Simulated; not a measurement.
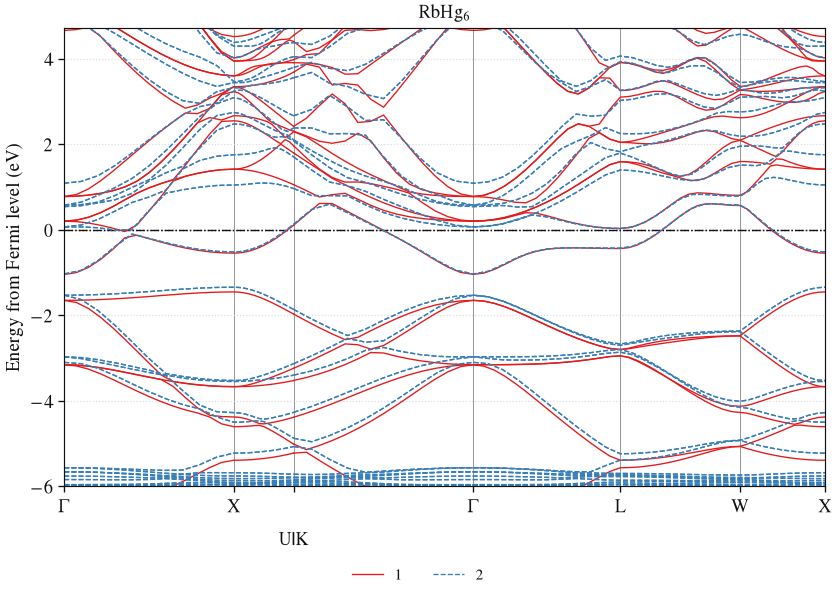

Band structures of RbHg6, space group Fm-3m, 7 atoms in the cell, by two methods on the same cell. Each is counted from its own Fermi level.

### Which curve is which? The methods: PBE, PBE+SOC.

1 is PBE; 2 is PBE+SOC. PBE gives a metal and PBE+SOC gives a metal. Spin-orbit coupling splits levels that are degenerate without it.

Settings. PBE: DFT PBE, scalar-relativistic, plane waves, PAW, no spin polarisation, 6×6×6 k mesh, 420 eV cutoff, Gaussian smearing of 0.1 eV. PBE+SOC: DFT PBE, spin-orbit coupling, plane waves, PAW, 6×6×6 k mesh, 420 eV cutoff.

The structure is an invented one, so it need not be a known or stable phase.

Time and hardware: of two timed runs behind this (inputs of 7 atoms), the shorter needed 15 s of wall time and the longer 81 s, on 4 threads of Intel Xeon 6975P-C (Granite Rapids). The hosts were shared, and the program was a development build.
